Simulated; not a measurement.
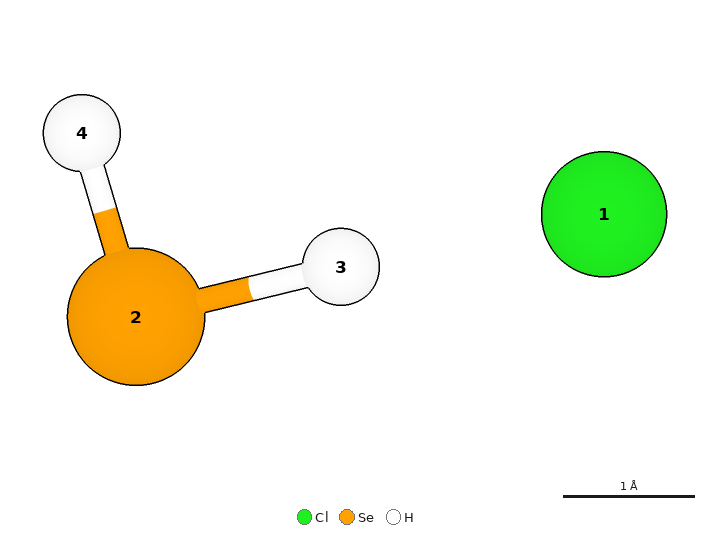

Source: calculation with the program.

Atoms carry their numbers in the input. State: charge −1, singlet. Geometry: a pair of rigid molecules at a changed separation.

Which atoms are bonded, and how long are the bonds?

```
  bond  length (Å)   order
Se2–H3       1.668  single
Se2–H4       1.468  single
```

The PBE-D4/def2-TZVPPD run behind this (4 atoms in its input) took 0.95 s (wall time) on 2 threads of Arm Neoverse V2. The host was shared, and the program was a development build.
